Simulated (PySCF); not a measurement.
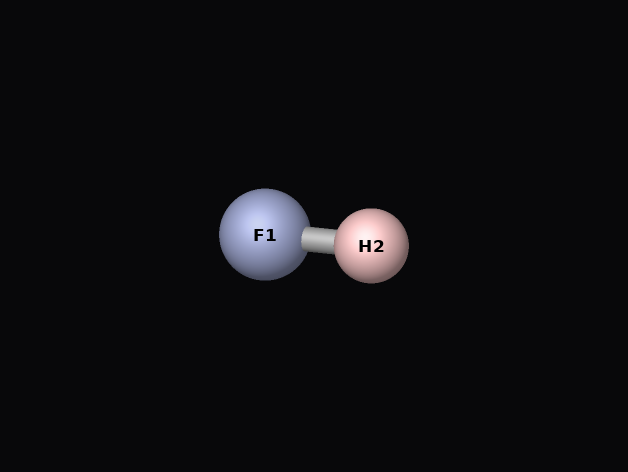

Computed geometry: PBE0-D3(BJ)/def2-TZVP optimisation. No frequency run is at hand to confirm it as a minimum. Properties computed with delta-SCF UKS SCAN, pcX-3 on the ionised atom, pcseg-2 elsewhere, spin-free X2C (PySCF 2.14.0).

Give the core-electron binding energies (to vacuum) of F1 1s.

| atom | level | binding energy (eV) |
| --- | --- | --- |
| F1 | 1s | 694.1 |

Time and hardware: the PySCF run behind this (2 atoms in its input) took 1.9 s of wall time on one thread of Arm Neoverse N1, with a peak memory of 0.29 GiB. The host was shared with other jobs, which can slow a run.
